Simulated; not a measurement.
**Geometry relaxation, with input and output: CuCl**

System: CuCl.
Method: r2SCAN0/def2-SVP, RKS.

The geometry comes from this level: PBE0-D4/def2-TZVP. Figures and captions count atoms from 1; the log counts them from 0 in places.

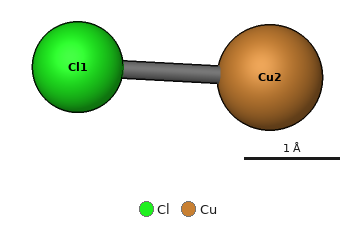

The input geometry (ball-and-stick view, seen at a tilt; atoms are numbered from 1 in the order of the input). Sticks mark near contacts. Bond lengths as drawn: Cl–Cu 2.08 Å.

**The input**
```yaml
crystal:
  periodic: [false, false, false]
  atoms:
    - {symbol: Cl, position_ang: [0.898300, -0.345200, 0.446400]}
    - {symbol: Cu, position_ang: [-0.868800, 0.285000, -0.442400]}
basis:
  gaussian: {orbitals: def2-SVP}
hamiltonian: {xc: {name: r2SCAN0, parameters: {a: 0.3}}}
relax: {f_tol: 0.002}
```

Hardware: 1 thread of Arm Neoverse V2, 24 GiB of memory available, shared host.

Command:
```bash
dft run input.yaml --threads 1 --pin off --max-ram 3480MiB --events-out events.jsonl --progress --plain --runs-dir runs
```

**Output**
```
The last accepted step is kept in runs//last_step.txt (removed where the run ends without a failure and the disk answers)
Functional definition: r2SCAN0
  name "r2SCAN0"
  parameter a = 0.25
  parameter k0 = 0.174
  parameter k1 = 0.065
  parameter a1 = 4.9479
  exchange = (1 - a)*r2scan_x(k0 = k0, k1 = k1, a1 = a1) + a*exact_x
  correlation = r2scan_c
  with a = 0.3 from the input
548 factors; integrals over basis functions are off by at most 2.2e-4 eV
mean field evaluation 1: about -57147.9045 eV, gradient 4.6e1 eV
mean field evaluation 2: about -57127.3798 eV, gradient 1.4e2 eV
mean field evaluation 4: about -57150.9396 eV, gradient 3.4e0 eV
mean field evaluation 8: about -57151.0178 eV, gradient 1.7e-1 eV
mean field evaluation 16: about -57151.0179 eV, gradient 5.8e-5 eV
mean field -57151.01790672 eV, -2100.2611697208 hartree, gradient 5.8e-5 eV, S^2 0.000000; 0 other end points of the search recorded, 0 dependent functions left out
the calculation of the forces begins
reference -57151.01792573 eV, -2100.2611704191 hartree; 23, 23 occupied and 26, 26 virtual orbitals, 548 factors
relax step   1: F+E_penalty+E_count = -57151.01790672 eV  Δ(F+E_penalty+E_count) = +0.000e0 eV  max|allowed force component| = 5.651e-2 eV/Å  Δτ_max = 0.0000 Å  (29 SCF iters, accepted)
these checks for a lower state are left out or cut short: starts, cluster_reference, orbital_swaps, neighbouring_geometries, increment
548 factors; integrals over basis functions are off by at most 2.2e-4 eV
mean field -57151.01805017 eV, -2100.2611749923 hartree, gradient 1.6e-5 eV, S^2 0.000000; 0 other end points of the search recorded, 0 dependent functions left out
the calculation of the forces begins
reference -57151.01806913 eV, -2100.2611756892 hartree; 23, 23 occupied and 26, 26 virtual orbitals, 548 factors
relax step   2: F+E_penalty+E_count = -57151.01805017 eV  Δ(F+E_penalty+E_count) = -1.434e-4 eV  max|allowed force component| = 1.474e-2 eV/Å  Δτ_max = 0.0017 Å  (27 SCF iters, accepted)
these checks for a lower state are left out or cut short: starts, cluster_reference, orbital_swaps, neighbouring_geometries, increment
548 factors; integrals over basis functions are off by at most 2.2e-4 eV
mean field -57151.01806075 eV, -2100.2611753811 hartree, gradient 5.4e-5 eV, S^2 0.000000; 0 other end points of the search recorded, 0 dependent functions left out
the calculation of the forces begins
reference -57151.01807970 eV, -2100.2611760775 hartree; 23, 23 occupied and 26, 26 virtual orbitals, 548 factors
relax step   3: F+E_penalty+E_count = -57151.01806075 eV  Δ(F+E_penalty+E_count) = -1.058e-5 eV  max|allowed force component| = 1.834e-4 eV/Å  Δτ_max = 0.0006 Å  (24 SCF iters, accepted)
548 factors; integrals over basis functions are off by at most 2.2e-4 eV
mean field evaluation 32: about -57151.0181 eV, gradient 5.4e-5 eV
```

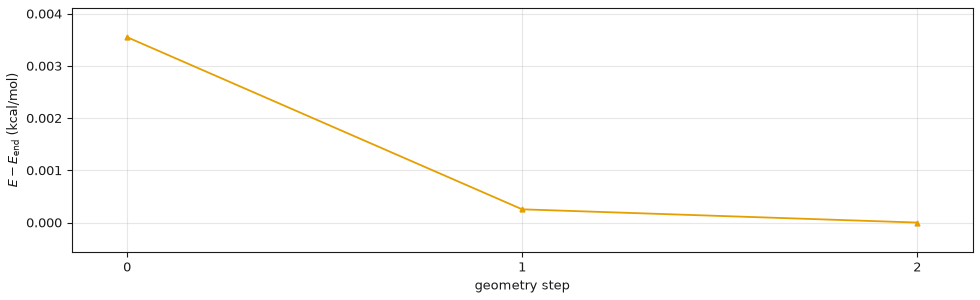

Progress of the relaxation, step by step (the first geometry is step 0 here and step 1 in the log). The energy falls by next to nothing (0.0 kcal/mol) in 2 geometry steps. Largest force component: 0.057 eV/Å at the start, 0.00018 eV/Å at the end. The atoms keep their places after the best rigid fit (all moves are under 0.005 Å). Among the contacts that change: Cl1–Cu2 2.076 → 2.081 Å. (Atoms are counted from 1 in the order of the input.)

```
mean field -57151.01806075 eV, -2100.2611753811 hartree, gradient 5.4e-5 eV, S^2 0.000000; 1 other end points of the search recorded, 0 dependent functions left out
the calculation of the forces begins
reference -57151.01807970 eV, -2100.2611760775 hartree; 23, 23 occupied and 26, 26 virtual orbitals, 548 factors
Total energy: -57151.01807970 eV, -2100.2611760775 hartree
Atom 0 at     0.900275    -0.345904     0.447393 Å, force     0.000183    -0.000065     0.000092 eV/Å
Atom 1 at    -0.870775     0.285704    -0.443393 Å, force    -0.000183     0.000065    -0.000092 eV/Å
Dipole moment:    -1.007084     0.359156    -0.506534 e Å
```

**Trajectory as extended XYZ (Å, eV, eV/Å), 3 frames, from step=1 to step=3**
```
2
Properties=species:S:1:pos:R:3:forces:R:3 step=1 energy=-57151.01791
Cl    0.8983   -0.3452    0.4464    0.0565  -0.0202   0.0284
Cu   -0.8688    0.2850   -0.4424   -0.0565   0.0202  -0.0284
2
Properties=species:S:1:pos:R:3:forces:R:3 step=2 energy=-57151.01805
Cl    0.8998   -0.3457    0.4471    0.0147  -0.0053   0.0074
Cu   -0.8703    0.2855   -0.4431   -0.0147   0.0053  -0.0074
2
Properties=species:S:1:pos:R:3:forces:R:3 step=3 energy=-57151.01806
Cl    0.9003   -0.3459    0.4474    0.0002  -0.0001   0.0001
Cu   -0.8708    0.2857   -0.4434   -0.0002   0.0001  -0.0001
```

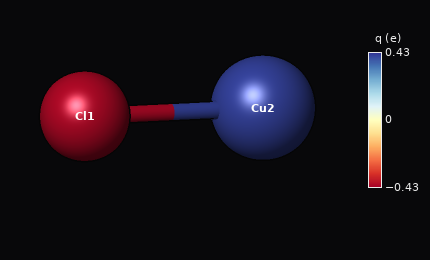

Mulliken charges, as the colour of each atom (ball-and-stick view, seen at a tilt; atoms are numbered from 1 in the order of the input). By element: Cl −0.41 and Cu +0.41 e.

**Key numbers**

- outcome: converged
- total energy: −2100.261176 hartree
- basis functions: 49
- largest force: 0.000 eV/Å
- SCF solution under orbital rotations: stable
- dipole moment: 5.68 D
- wall time: 8.7 s
- peak memory: 0.12 GiB
